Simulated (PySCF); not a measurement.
**SiH⁻ (triplet): spin, charge, geometry and surroundings**

One physical setting of the base script is moved in each run, with the edits that it forces.

Computed with PySCF 2.14.0. Level: each script names its method and basis.

**1. The starting structure**

SiH⁻ (triplet): 2 atoms, charge -1, spin multiplicity 3.

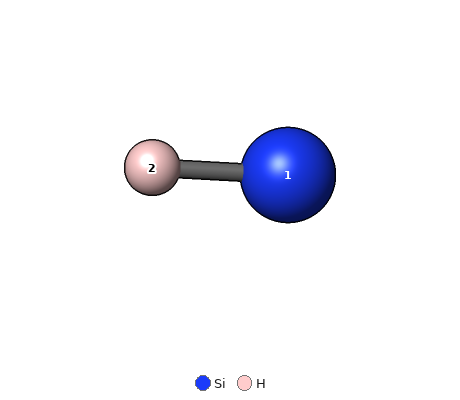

As it starts; silicon blue, hydrogen pink; atoms are numbered from 1 in the order of the file.

**2. The base run**

Contents of input.py:

```python
from pyscf import gto, scf, mcscf

mol = gto.M(
    atom='Si 0 0 0; H 0 0 1.458',
    basis='cc-pvtz-dk',
    charge=-1,
    spin=2,
    verbose=4,
)
mf = scf.ROHF(mol)
mf = mf.sfx2c1e()
mf.kernel()
mc = mcscf.CASCI(mf, 3, 2)
mc.kernel()
mc.analyze()
mf.dip_moment()
print('orbital energies (hartree):', mf.mo_energy[..., max(0, mol.nelec[1]-3):mol.nelec[0]+3].round(4))
```

Command:

```console
$ OMP_NUM_THREADS=1 python input.py
```

The log of this run is left out.

It gives: E(SCF) = -290.051662 Eh, 8 cycles, E(CAS) − E(SCF) = 0.00000 Eh.

The bond length is a typed value, not an optimised one. The dipole of an ion depends on the origin. The triplet is typed in the script; nothing here shows that it is the ground state.

**3. Electric field -0.01 a.u.**

Run 1 changes electric field: none → -0.01 a.u.

input.py: that of step 2 with these lines changed.

```diff
@@ -11,2 +11,7 @@
 mf = mf.sfx2c1e()
+field = -0.01  # electric field along z, atomic units
+h = mf.get_hcore() + field*mol.intor('int1e_r')[2]
+mf.get_hcore = lambda *args: h
+e_nuc = mol.energy_nuc() - field*mol.atom_charges() @ mol.atom_coords()[:, 2]
+mf.energy_nuc = lambda *args: e_nuc
 mf.kernel()
```

Command:

```console
$ OMP_NUM_THREADS=1 python input.py
```

Log:

```text
PySCF version 2.14.0

[INPUT] verbose = 4
[INPUT] num. atoms = 2
[INPUT] num. electrons = 16
[INPUT] charge = -1
[INPUT] spin (= nelec alpha-beta = 2S) = 2
[INPUT] symmetry False subgroup None
[INPUT] Mole.unit = angstrom
[INPUT] Symbol           X                Y                Z      unit          X                Y                Z       unit  Magmom
[INPUT]  1 Si     0.000000000000   0.000000000000   0.000000000000 AA    0.000000000000   0.000000000000   0.000000000000 Bohr   0.0
[INPUT]  2 H      0.000000000000   0.000000000000   1.458000000000 AA    0.000000000000   0.000000000000   2.755220689616 Bohr   0.0

nuclear repulsion = 5.0812626562963
number of shells = 15
number of NR pGTOs = 75
number of NR cGTOs = 48
basis = cc-pvtz-dk
ecp = {}

******** <class 'pyscf.x2c.sfx2c1e.sfX2C1eROHF'> ********
method = sfX2C1eROHF
initial guess = minao
damping factor = 0
level_shift factor = 0
DIIS = <class 'pyscf.scf.diis.CDIIS'>
diis_start_cycle = 1
diis_space = 8
diis_damp = 0
SCF conv_tol = 1e-09
SCF conv_tol_grad = None
SCF max_cycles = 50
direct_scf = True
direct_scf_tol = 1e-13
num. doubly occ = 7  num. singly occ = 2

******** <class 'pyscf.x2c.sfx2c1e.SpinFreeX2CHelper'> ********
approx = 1e
xuncontract = 1
Set gradient conv threshold to 3.16228e-05
init E= -289.77574705948
  HOMO = -0.0656863998086997  LUMO = 0.145745491979147  gap/eV = 5.75335
cycle= 1 E= -290.044819595659  delta_E= -0.269  |g|= 0.113  |ddm|= 0.933
  HOMO = 0.150228109964251  LUMO = 0.380217023593758  gap/eV = 6.25832
cycle= 2 E= -290.053010906761  delta_E= -0.00819  |g|= 0.0302  |ddm|= 0.269
  HOMO = 0.13112905328218  LUMO = 0.371265403358122  gap/eV = 6.53444
cycle= 3 E= -290.053570373986  delta_E= -0.000559  |g|= 0.00911  |ddm|= 0.0577
  HOMO = 0.133940340899331  LUMO = 0.372730677778636  gap/eV = 6.49782
cycle= 4 E= -290.053620003269  delta_E= -4.96e-05  |g|= 0.00169  |ddm|= 0.0194
  HOMO = 0.134545252505275  LUMO = 0.373133801549514  gap/eV = 6.49233
cycle= 5 E= -290.053622696278  delta_E= -2.69e-06  |g|= 0.000342  |ddm|= 0.00503
  HOMO = 0.134566921145963  LUMO = 0.373161699530733  gap/eV = 6.49249
cycle= 6 E= -290.053622828125  delta_E= -1.32e-07  |g|= 6.04e-05  |ddm|= 0.00121
  HOMO = 0.13455625206491  LUMO = 0.373155521647527  gap/eV = 6.49262
cycle= 7 E= -290.053622832591  delta_E= -4.47e-09  |g|= 1.29e-05  |ddm|= 0.000244
  HOMO = 0.134557225786268  LUMO = 0.373155194399605  gap/eV = 6.49258
cycle= 8 E= -290.053622832823  delta_E= -2.32e-10  |g|= 3.22e-06  |ddm|= 7.45e-05
  HOMO = 0.13455613620487  LUMO = 0.373154951245509  gap/eV = 6.49260
Extra cycle  E= -290.053622832836  delta_E= -1.35e-11  |g|= 1.37e-06  |ddm|= 1.19e-05
converged SCF energy = -290.053622832836

******** <class 'pyscf.mcscf.casci.CASCI'> ********
CAS (2e+0e, 3o), ncore = 7, nvir = 38
natorb = False
canonicalization = True
sorting_mo_energy = False
******** <class 'pyscf.fci.direct_spin1.FCISolver'> ********
max. cycles = 200
conv_tol = 1e-08
davidson only = False
linear dependence = 1e-12
level shift = 0.001
max iter space = 12
nroots = 1
pspace_size = 400
spin = None
Density matrix diagonal elements [1.00000000e+00 1.00000000e+00 1.44566563e-26]
CASCI converged
CASCI E = -290.053622832836  E(CI) = -0.344392416160474  S^2 = 2.0000000
Natural occ [ 1.00000000e+00  1.00000000e+00 -2.79164953e-27]
Natural orbital (expansion on meta-Lowdin AOs) in CAS space
               #1        #2        #3
0 Si 1s         -0.00000   0.00000   0.00001
0 Si 2s          0.00000  -0.00000  -0.00053
0 Si 3s          0.00000  -0.00000  -0.19890
0 Si 4s         -0.00000   0.00000   0.07755
0 Si 5s         -0.00000   0.00000   0.09291
0 Si 2px        -0.00003  -0.00131  -0.00000
0 Si 2py        -0.00131   0.00003   0.00000
0 Si 2pz         0.00000  -0.00000   0.00037
0 Si 3px         0.02422   0.98440  -0.00000
0 Si 3py         0.98440  -0.02422   0.00000
0 Si 3pz         0.00000   0.00000  -0.52020
0 Si 4px        -0.00413  -0.16775  -0.00000
0 Si 4py        -0.16775   0.00413  -0.00000
0 Si 4pz        -0.00000   0.00000   0.31699
0 Si 5px         0.00026   0.01054   0.00000
0 Si 5py         0.01054  -0.00026  -0.00000
0 Si 5pz        -0.00000   0.00000   0.04137
0 Si 3dxy       -0.00000   0.00000   0.00000
0 Si 3dyz        0.03884  -0.00096  -0.00000
0 Si 3dz^2      -0.00000   0.00000   0.09165
0 Si 3dxz        0.00096   0.03884  -0.00000
0 Si 3dx2-y2     0.00000  -0.00000  -0.00000
0 Si 4dxy        0.00000  -0.00000  -0.00000
0 Si 4dyz       -0.01173   0.00029  -0.00000
0 Si 4dz^2       0.00000   0.00000  -0.14911
0 Si 4dxz       -0.00029  -0.01173   0.00000
0 Si 4dx2-y2    -0.00000   0.00000   0.00000
0 Si 4f-3        0.00000  -0.00000   0.00000
0 Si 4f-2        0.00000   0.00000   0.00000
0 Si 4f-1       -0.00263   0.00006   0.00000
0 Si 4f+0        0.00000  -0.00000  -0.05358
0 Si 4f+1       -0.00006  -0.00263  -0.00000
0 Si 4f+2       -0.00000  -0.00000  -0.00000
0 Si 4f+3        0.00000   0.00000  -0.00000
1 H 1s          -0.00000   0.00000   0.40253
1 H 2s           0.00000  -0.00000  -0.57403
1 H 3s          -0.00000   0.00000   0.19922
1 H 2px         -0.00050  -0.02028   0.00000
1 H 2py         -0.02028   0.00050  -0.00000
1 H 2pz         -0.00000   0.00000  -0.02122
1 H 3px          0.00006   0.00243  -0.00000
1 H 3py          0.00243  -0.00006   0.00000
1 H 3pz         -0.00000   0.00000   0.06769
1 H 3dxy        -0.00000   0.00000   0.00000
1 H 3dyz         0.00540  -0.00013   0.00000
1 H 3dz^2       -0.00000   0.00000   0.05682
1 H 3dxz         0.00013   0.00540   0.00000
1 H 3dx2-y2      0.00000   0.00000   0.00000
<mo_coeff-mcscf|mo_coeff-hf>  1      1        1.00000000
<mo_coeff-mcscf|mo_coeff-hf>  2      2        1.00000000
<mo_coeff-mcscf|mo_coeff-hf>  3      3        1.00000000
<mo_coeff-mcscf|mo_coeff-hf>  4      4        0.99999940
<mo_coeff-mcscf|mo_coeff-hf>  5      5        0.99999940
<mo_coeff-mcscf|mo_coeff-hf>  6      6        1.00000000
<mo_coeff-mcscf|mo_coeff-hf>  7      7        1.00000000
<mo_coeff-mcscf|mo_coeff-hf>  8      8        1.00000000
<mo_coeff-mcscf|mo_coeff-hf>  9      9        1.00000000
<mo_coeff-mcscf|mo_coeff-hf>  10     10       1.00000000
<mo_coeff-mcscf|mo_coeff-hf>  11     11       1.00000000
<mo_coeff-mcscf|mo_coeff-hf>  12     12       1.00000000
<mo_coeff-mcscf|mo_coeff-hf>  13     13       1.00000000
<mo_coeff-mcscf|mo_coeff-hf>  14     14       1.00000000
<mo_coeff-mcscf|mo_coeff-hf>  15     15       1.00000000
<mo_coeff-mcscf|mo_coeff-hf>  16     16       1.00000000
<mo_coeff-mcscf|mo_coeff-hf>  17     17       0.99999993
<mo_coeff-mcscf|mo_coeff-hf>  18     18       0.99999993
<mo_coeff-mcscf|mo_coeff-hf>  19     19       1.00000000
<mo_coeff-mcscf|mo_coeff-hf>  20     20       1.00000000
<mo_coeff-mcscf|mo_coeff-hf>  21     21       0.99999999
<mo_coeff-mcscf|mo_coeff-hf>  22     22       0.99999999
<mo_coeff-mcscf|mo_coeff-hf>  23     23       1.00000000
<mo_coeff-mcscf|mo_coeff-hf>  24     24       0.99999957
<mo_coeff-mcscf|mo_coeff-hf>  25     25       0.99999957
<mo_coeff-mcscf|mo_coeff-hf>  26     26       1.00000000
<mo_coeff-mcscf|mo_coeff-hf>  27     27       1.00000000
<mo_coeff-mcscf|mo_coeff-hf>  28     28       0.99999996
<mo_coeff-mcscf|mo_coeff-hf>  29     29       0.99999996
<mo_coeff-mcscf|mo_coeff-hf>  30     30       1.00000000
<mo_coeff-mcscf|mo_coeff-hf>  31     31       1.00000000
<mo_coeff-mcscf|mo_coeff-hf>  32     32       1.00000000
<mo_coeff-mcscf|mo_coeff-hf>  33     33       0.99999925
<mo_coeff-mcscf|mo_coeff-hf>  34     34       0.99999925
<mo_coeff-mcscf|mo_coeff-hf>  35     35       1.00000000
<mo_coeff-mcscf|mo_coeff-hf>  36     36       1.00000000
<mo_coeff-mcscf|mo_coeff-hf>  37     37       0.99999867
<mo_coeff-mcscf|mo_coeff-hf>  38     38       0.99999867
<mo_coeff-mcscf|mo_coeff-hf>  39     39       1.00000000
<mo_coeff-mcscf|mo_coeff-hf>  40     40       1.00000000
<mo_coeff-mcscf|mo_coeff-hf>  41     41       1.00000000
<mo_coeff-mcscf|mo_coeff-hf>  42     42       1.00000000
<mo_coeff-mcscf|mo_coeff-hf>  43     43       0.99999984
<mo_coeff-mcscf|mo_coeff-hf>  44     44       0.99999984
<mo_coeff-mcscf|mo_coeff-hf>  45     45       1.00000000
<mo_coeff-mcscf|mo_coeff-hf>  46     46       1.00000000
<mo_coeff-mcscf|mo_coeff-hf>  47     47       1.00000000
<mo_coeff-mcscf|mo_coeff-hf>  48     48       1.00000000
** Largest CI components **
  [alpha occ-orbitals] [beta occ-orbitals]            CI coefficient
  [0 1]                []                              1.000000000000
 ** Mulliken pop on meta-lowdin orthogonal AOs  **
 ** Mulliken pop  **
pop of  0 Si 1s           2.00000
pop of  0 Si 2s           1.99998
pop of  0 Si 3s           1.78911
pop of  0 Si 4s           0.01931
pop of  0 Si 5s           0.00036
pop of  0 Si 2px          2.00000
pop of  0 Si 2py          2.00000
pop of  0 Si 2pz          2.00000
pop of  0 Si 3px          0.96963
pop of  0 Si 3py          0.96963
pop of  0 Si 3pz          0.95883
pop of  0 Si 4px          0.02816
pop of  0 Si 4py          0.02816
pop of  0 Si 4pz          0.00312
pop of  0 Si 5px          0.00011
pop of  0 Si 5py          0.00011
pop of  0 Si 5pz          0.00070
pop of  0 Si 3dxy         0.00000
pop of  0 Si 3dyz         0.00151
pop of  0 Si 3dz^2        0.01455
pop of  0 Si 3dxz         0.00151
pop of  0 Si 3dx2-y2      0.00000
pop of  0 Si 4dxy         0.00000
pop of  0 Si 4dyz         0.00014
pop of  0 Si 4dz^2        0.00069
pop of  0 Si 4dxz         0.00014
pop of  0 Si 4dx2-y2      0.00000
pop of  0 Si 4f-3         0.00000
pop of  0 Si 4f-2         0.00000
pop of  0 Si 4f-1         0.00001
pop of  0 Si 4f+0         0.00011
pop of  0 Si 4f+1         0.00001
pop of  0 Si 4f+2         0.00000
pop of  0 Si 4f+3         0.00000
pop of  1 H 1s            1.20452
pop of  1 H 2s            0.00255
pop of  1 H 3s            0.00266
pop of  1 H 2px           0.00041
pop of  1 H 2py           0.00041
pop of  1 H 2pz           0.00243
pop of  1 H 3px           0.00001
pop of  1 H 3py           0.00001
pop of  1 H 3pz           0.00041
pop of  1 H 3dxy          0.00000
pop of  1 H 3dyz          0.00003
pop of  1 H 3dz^2         0.00069
pop of  1 H 3dxz          0.00003
pop of  1 H 3dx2-y2       0.00000
 ** Mulliken atomic charges  **
charge of    0Si =     -0.78585
charge of    1H =     -0.21415
Mulliken spin population analysis on meta-Lowdin AOs:
 ** Mulliken pop on meta-lowdin orthogonal AOs  **
 ** Mulliken pop  **
pop of  0 Si 1s           0.00000
pop of  0 Si 2s           0.00000
pop of  0 Si 3s           0.00000
pop of  0 Si 4s           0.00000
pop of  0 Si 5s           0.00000
pop of  0 Si 2px          0.00000
pop of  0 Si 2py          0.00000
pop of  0 Si 2pz          0.00000
pop of  0 Si 3px          0.96963
pop of  0 Si 3py          0.96963
pop of  0 Si 3pz          0.00000
pop of  0 Si 4px          0.02816
pop of  0 Si 4py          0.02816
pop of  0 Si 4pz          0.00000
pop of  0 Si 5px          0.00011
pop of  0 Si 5py          0.00011
pop of  0 Si 5pz         -0.00000
pop of  0 Si 3dxy         0.00000
pop of  0 Si 3dyz         0.00151
pop of  0 Si 3dz^2       -0.00000
pop of  0 Si 3dxz         0.00151
pop of  0 Si 3dx2-y2      0.00000
pop of  0 Si 4dxy         0.00000
pop of  0 Si 4dyz         0.00014
pop of  0 Si 4dz^2        0.00000
pop of  0 Si 4dxz         0.00014
pop of  0 Si 4dx2-y2      0.00000
pop of  0 Si 4f-3         0.00000
pop of  0 Si 4f-2         0.00000
pop of  0 Si 4f-1         0.00001
pop of  0 Si 4f+0        -0.00000
pop of  0 Si 4f+1         0.00001
pop of  0 Si 4f+2         0.00000
pop of  0 Si 4f+3         0.00000
pop of  1 H 1s            0.00000
pop of  1 H 2s            0.00000
pop of  1 H 3s            0.00000
pop of  1 H 2px           0.00041
pop of  1 H 2py           0.00041
pop of  1 H 2pz           0.00000
pop of  1 H 3px           0.00001
pop of  1 H 3py           0.00001
pop of  1 H 3pz          -0.00000
pop of  1 H 3dxy          0.00000
pop of  1 H 3dyz          0.00003
pop of  1 H 3dz^2         0.00000
pop of  1 H 3dxz          0.00003
pop of  1 H 3dx2-y2       0.00000
 ** Mulliken atomic charges  **
charge of    0Si =     12.00089
charge of    1H =      0.99911
spop of 0 Si 1s         0.00000
spop of 0 Si 2s         0.00000
spop of 0 Si 3s         0.00000
spop of 0 Si 4s         0.00000
spop of 0 Si 5s         0.00000
spop of 0 Si 2px        0.00000
spop of 0 Si 2py        0.00000
spop of 0 Si 2pz        0.00000
spop of 0 Si 3px        0.96963
spop of 0 Si 3py        0.96963
spop of 0 Si 3pz        0.00000
spop of 0 Si 4px        0.02816
spop of 0 Si 4py        0.02816
spop of 0 Si 4pz        0.00000
spop of 0 Si 5px        0.00011
spop of 0 Si 5py        0.00011
spop of 0 Si 5pz       -0.00000
spop of 0 Si 3dxy       0.00000
spop of 0 Si 3dyz       0.00151
spop of 0 Si 3dz^2     -0.00000
spop of 0 Si 3dxz       0.00151
spop of 0 Si 3dx2-y2    0.00000
spop of 0 Si 4dxy       0.00000
spop of 0 Si 4dyz       0.00014
spop of 0 Si 4dz^2      0.00000
spop of 0 Si 4dxz       0.00014
spop of 0 Si 4dx2-y2    0.00000
spop of 0 Si 4f-3       0.00000
spop of 0 Si 4f-2       0.00000
spop of 0 Si 4f-1       0.00001
spop of 0 Si 4f+0      -0.00000
spop of 0 Si 4f+1       0.00001
spop of 0 Si 4f+2       0.00000
spop of 0 Si 4f+3       0.00000
spop of 1 H 1s          0.00000
spop of 1 H 2s          0.00000
spop of 1 H 3s          0.00000
spop of 1 H 2px         0.00041
spop of 1 H 2py         0.00041
spop of 1 H 2pz         0.00000
spop of 1 H 3px         0.00001
spop of 1 H 3py         0.00001
spop of 1 H 3pz        -0.00000
spop of 1 H 3dxy        0.00000
spop of 1 H 3dyz        0.00003
spop of 1 H 3dz^2       0.00000
spop of 1 H 3dxz        0.00003
spop of 1 H 3dx2-y2     0.00000
Mulliken atomic spins:
spin of  0Si =      1.99911
spin of  1H =      0.00089
Dipole moment(X, Y, Z, Debye):  0.00000, -0.00000, -1.05756
orbital energies (hartree): [-3.9542 -0.3871 -0.1232  0.1346  0.1346  0.3732  0.4699  0.5801]
```

It took 0.95 s on 1 thread of Intel Xeon Platinum 8488C, shared host.

This run: E(SCF) = -290.053623 Eh, 8 cycles, E(CAS) − E(SCF) = 0.00000 Eh.

Natural occupations of the active orbitals: 1.00, 1.00, 0.00. All lie within 0.1 of a whole number.

[end of part 1 of 4]
